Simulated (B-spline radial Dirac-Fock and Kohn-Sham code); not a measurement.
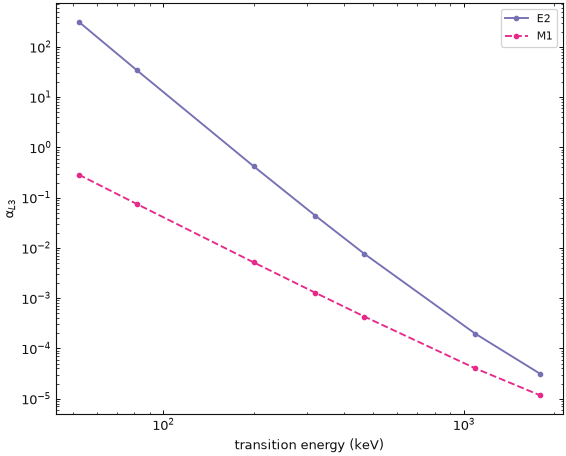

L3-subshell internal conversion coefficients against transition energy, at the marked points and joined by straight lines (also across edges). Species: hassium (Z = 108). The calculation used a Dirac–Hartree–Slater potential of the neutral atom, no hole, surface-current nucleus (a radial B-spline solver).

Question: How do the multipoles rank at 467 keV?

Answer: E2 (0.00761), M1 (4.30 × 10⁻⁴).

Question: Above what energy does an E2 transition emit more photons than L3-subshell conversion electrons?

Answer: Between 81.8 and 200 keV, where α drops through 1.

Run times: 9 timed runs behind this took 0.4 to 7.7 s of wall time each (median 1.5 s), on one thread of AMD EPYC 9R45 (Zen 5). The hosts were shared with other jobs.
